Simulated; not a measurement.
# Band structure of MoSi₂N₄ bilayer

MoSi₂N₄ bilayer, a = 2.866 Å in the plane. The plot shows bands calculated with the LDA functional (a plane-wave cutoff of 420 eV and 18 × 18 × 1 k-points). Zero is the top of the valence band.

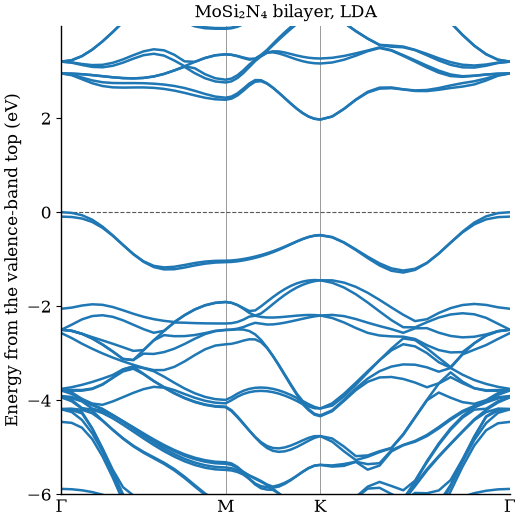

On the lines shown, the highest filled state is at Γ, the lowest empty one at K. The gap between them is 1.97 eV and indirect; the smallest vertical gap is 2.46 eV, at K. The uppermost set of filled bands, two in number, spans 1.3 eV on these lines. Gaps from LDA tend to fall short of measured ones, often by a third or more. The run leaves out spin–orbit coupling, which splits some of these bands by up to a few tenths of an eV.

| point | highest filled (eV) | lowest empty (eV) | difference (eV) |
| --- | --- | --- | --- |
| Γ | 0.00 | 2.95 | 2.95 |
| M | −1.03 | 2.39 | 3.42 |
| K | −0.48 | 1.97 | 2.46 |

Cost of the run (SCF, bands and DOS, LDA, Si2MoN4, 14 atoms, k-mesh 18×18×1, cutoff 420 eV): 1.8 min of wall time on 4 threads of Arm Neoverse N1, shared host.
